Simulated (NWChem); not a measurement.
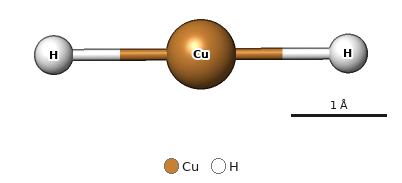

Fig. 1: The structure as given in the input (ball-and-stick view, seen on its broad side). Sticks mark near contacts. Bond lengths as drawn: Cu–H 1.55 Å.

## Run report: CuH2 (charge −1), property calculation (part 1 of 2)

- system: CuH2, charge −1
- method: SPW92/pcseg-1, RKS, sfX2C (NWChem 7.3.0)

The geometry comes from this level: GFN2-xTB.

### The input
```
start geom
memory stack 880 mb heap 220 mb global 1100 mb
charge -1
geometry units angstroms noautoz
Cu    0.000160    0.000090    0.000010
H    -0.017570   -0.021680    1.552660
H     0.017410    0.021590   -1.552670
end
basis spherical bse
* library pcseg-1
end
relativistic
x2c on
end
dft
xc slater pw91lda
grid fine
convergence energy 1e-05
iterations 200
noprint "final vectors analysis"
end
property
octupole
esp
mulliken
end
task dft property
```

Hardware: 1 thread of INTEL XEON PLATINUM @ 2.30GHz (Emerald Rapids), 24 GiB of memory available, shared host.

Run as:
```bash
nwchem geom.nw > geom.out
```

### The program's output
```
Northwest Computational Chemistry Package (NWChem) 7.3.0
             --------------------------------------------------------

           Job information
           ---------------

    nwchem branch   = 7.3.0
    use scalapack   = T
    input           = geom.nw
    prefix          = geom.
    data base       = ./geom.db
    status          = startup
    nproc           =        1

           Memory information
           ------------------

    heap     =     28835834 doubles =      220.0 Mbytes
    stack    =    115343359 doubles =      880.0 Mbytes
    global   =    144179200 doubles =     1100.0 Mbytes (distinct from heap & stack)
    total    =    288358393 doubles =     2200.0 Mbytes
    verify   = yes
    hardfail = no

           Directory information
           ---------------------

  0 permanent = .
  0 scratch   = .

                                NWChem Input Module
                                -------------------

 Scaling coordinates for geometry "geometry" by  1.889725989
 (inverse scale =  0.529177249)

 ORDER OF PRIMARY AXIS IS BEING SET TO 4
 D4H symmetry detected

                             Geometry "geometry" -> ""
                             -------------------------

 Output coordinates in angstroms (scale by  1.889725989 to convert to a.u.)

  No.       Tag          Charge          X              Y              Z
 ---- ---------------- ---------- -------------- -------------- --------------
    1 Cu                  29.0000     0.00000000     0.00000000     0.00000000
    2 H                    1.0000     0.00000000     0.00000000     1.55291422
    3 H                    1.0000     0.00000000     0.00000000    -1.55291422

      Atomic Mass
      -----------

      Cu                62.929800
      H                  1.007825

 Effective nuclear repulsion energy (a.u.)      19.9346935344

            Nuclear Dipole moment (a.u.)
            ----------------------------
        X                 Y               Z
 ---------------- ---------------- ----------------
     0.0000000000     0.0000000000    -0.0000000000

      Symmetry information
      --------------------

 Group name             D4h
 Group number             28
 Group order              16
 No. of unique centers     2

      Symmetry unique atoms

     1    2

            XYZ format geometry
            -------------------
     3
 geometry
 Cu                    0.00000000     0.00000000     0.00000000
 H                     0.00000000     0.00000000     1.55291422
 H                     0.00000000     0.00000000    -1.55291422

 ==============================================================================
                                internuclear distances
 ------------------------------------------------------------------------------
       center one      |      center two      | atomic units |  angstroms
 ------------------------------------------------------------------------------
    2 H                |   1 Cu               |     2.93458  |     1.55291
    3 H                |   1 Cu               |     2.93458  |     1.55291
 ------------------------------------------------------------------------------
                         number of included internuclear distances:          2
 ==============================================================================

 ==============================================================================
                                 internuclear angles
 ------------------------------------------------------------------------------
        center 1       |       center 2       |       center 3       |  degrees
 ------------------------------------------------------------------------------
    2 H                |   1 Cu               |   3 H                |   180.00
 ------------------------------------------------------------------------------
                            number of included internuclear angles:          1
 ==============================================================================

 Summary of "ao basis" -> "" (spherical)
 ------------------------------------------------------------------------------
       Tag                 Description            Shells   Functions and Types
 ---------------- ------------------------------  ------  ---------------------
 *                          pcseg-1                   on all atoms

                              NWChem Property Module
                              ----------------------

  itol2e modified to match energy
  convergence criterion.

                                 NWChem DFT Module
                                 -----------------

                      Basis "ao basis" -> "ao basis" (spherical)
                      -----
  [basis functions not shown]

 Summary of "ao basis" -> "ao basis" (spherical)
 ------------------------------------------------------------------------------
       Tag                 Description            Shells   Functions and Types
 ---------------- ------------------------------  ------  ---------------------
 Cu                         pcseg-1                 11       31   5s3p2d1f
 H                          pcseg-1                  3        5   2s1p

 Summary of "ao basis" -> "ao basis" (spherical)
 ------------------------------------------------------------------------------
       Tag                 Description            Shells   Functions and Types
 ---------------- ------------------------------  ------  ---------------------
 Cu                         pcseg-1                 11       31   5s3p2d1f
 H                          pcseg-1                  3        5   2s1p

      Symmetry analysis of basis
      --------------------------

        a1g        10
        a1u         0
        a2g         0
        a2u         7
        b1g         2
        b1u         1
        b2g         2
        b2u         1
        eg          6
        eu         12

  Caching 1-el integrals
  itol2e modified to match energy
  convergence criterion.

            General Information
            -------------------
          SCF calculation type: DFT
          Wavefunction type:  closed shell.
          No. of atoms     :     3
          No. of electrons :    32
           Alpha electrons :    16
            Beta electrons :    16
          Charge           :    -1
          Spin multiplicity:     1
          Use of symmetry is: on ; symmetry adaption is: on
          Maximum number of iterations: 200
          AO basis - number of functions:    41
                     number of shells:    17
          Convergence on energy requested:  1.00D-07
          Convergence on density requested:  1.00D-05
          Convergence on gradient requested:  5.00D-04

              XC Information
              --------------
                        Slater Exchange Functional  1.000 local
            Perdew 1991 LDA Correlation Functional  1.000 local

             Grid Information
             ----------------
          Grid used for XC integration:  fine
          Radial quadrature: Mura-Knowles
          Angular quadrature: Lebedev.
          Tag              B.-S. Rad. Rad. Pts. Rad. Cut. Ang. Pts.
          ---              ---------- --------- --------- ---------
          Cu                  1.35      140           8.0       974
          H                   0.35       60          10.0       590
          Grid pruning is: on
          Number of quadrature shells:   200
          Spatial weights used:  Erf1

          Convergence Information
          -----------------------
          Convergence aids based upon iterative change in
          total energy or number of iterations.
          Levelshifting, if invoked, occurs when the
          HOMO/LUMO gap drops below (HL_TOL):  1.00D-02
          DIIS, if invoked, will attempt to extrapolate
          using up to (NFOCK): 10 stored Fock matrices.

                    Damping( 0%)  Levelshifting(0.5)       DIIS
                  --------------- ------------------- ---------------
          dE  on:    start            ASAP                start
          dE off:    2 iters        200 iters           200 iters

      Screening Tolerance Information
      -------------------------------
          Density screening/tol_rho:  1.00D-11
          AO Gaussian exp screening on grid/accAOfunc:  16
          CD Gaussian exp screening on grid/accCDfunc:  20
          XC Gaussian exp screening on grid/accXCfunc:  20
          Schwarz screening/accCoul:  1.00D-08

 dft: using X2C

      Superposition of Atomic Density Guess
      -------------------------------------

 Sum of atomic energies:       -1639.70212633
 allocating g_x2c                   41
 calling calc_x2c_1e_scalar
 entering x2c_1e_scalar
 x2c_1e_scalar: nu, nc =                   95                   41
 x2c INFO: the operator will be calculated in an
  uncontracted auxiliary basis
 x2c_1e_scalar: T,V,S done
 x2c_1e_scalar: u2c mem done
 x2c_1e_scalar: u2c done
 x2c_1e_scalar: dens c2u start
 x2c_1e_scalar: dens c2u step1
 x2c_1e_scalar: dens c2u done
 g_densu, g_dens(1) =                  -998                 -993
 x2c_1e_scalar: debug S:
 x2c_1e_scalar: tr(P * S) :    0.3100000E+02
 x2c_1e_scalar: debug T:
 x2c_1e_scalar: tr(P * T) :    0.1641890E+04
 x2c_1e_scalar: debug V:
 x2c_1e_scalar: tr(P * V) :   -0.3966431E+04
 x2c_1e_scalar: 1e energy :   -0.2324541E+04
 x2c_1e_scalar: calculating analytic p.Vp integrals
 x2c_1e_scalar: skipping numerical W integrals
 calling ga_pdsygv replacement sequence of routines
 calling ga_solve
 info from ga_solve:                    2
 largest element in A'X'-B':    4.4408920985006262E-015
 x2c_1e_scalar: u2c trafo of result
 leaving x2c_1e_scalar

      Superposition of Atomic Density Guess
      -------------------------------------

 Sum of atomic energies:       -1639.70212633

 Renormalizing density from      31.00 to     32

      Non-variational initial energy
      ------------------------------
```

Run time: the NWChem run behind this (3 atoms in its input) took 8.1 s on one thread of Intel Xeon Platinum 8581C (Emerald Rapids). The machine was shared with other jobs.
